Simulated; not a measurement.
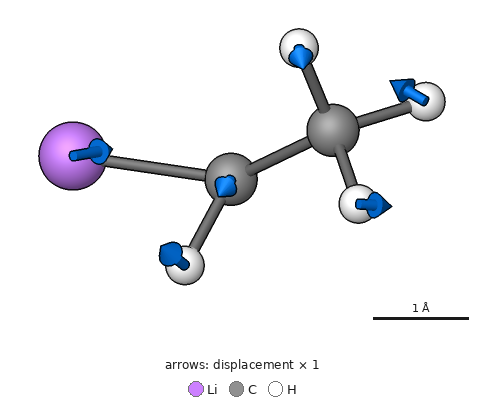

This is a relaxation of C$_{2}$H$_{4}$Li (charge −1). The starting structure is drawn; blue arrows show the displacements, at their true length. The two geometries are superimposed by the best rigid fit.

A ball-and-stick model, seen at a tilt.

The run was meant to prepare an end point of a later path (inversion) calculation, from a guessed geometry; whether the relaxed structure still is that end point isn't judged here.

These are results of RKS PBE0-D4/6-31G* in the program, not measurements. (no spin polarisation; force threshold 0.015 eV/Å; at most 40 steps)

> What did the optimiser do to the structure, and how much energy did it gain?

The largest move after the best rigid fit is that of the Li atom, 0.66 Å. By element the largest moves are Li 0.66 Å, H 0.57 Å, C 0.35 Å. Near-neighbour distances that change, for instance: C–Li 1.859 → 1.961 Å, C–H 1.180 → 1.114 Å, C–C 1.527 → 1.511 Å, C–H 1.115 → 1.101 Å. Bond angles that change, for instance: Li–C–H 86.6° → 111.5°, Li–C–C 148.3° → 133.5°, C–C–H 117.2° → 112.5°. After 9 accepted moves (10 points after the start) the energy has fallen by 6.22 kcal/mol. Largest force component: 1.1 eV/Å at the start, 0.0072 eV/Å at the end. The line search rejected the trial step at point 6 of the run, counted from 0. The run took 17 s on 1 thread of Arm Neoverse V2, on a shared host, peak memory 0.11 GiB.

Limits of the set-up: the basis has no diffuse functions, which an anion needs.
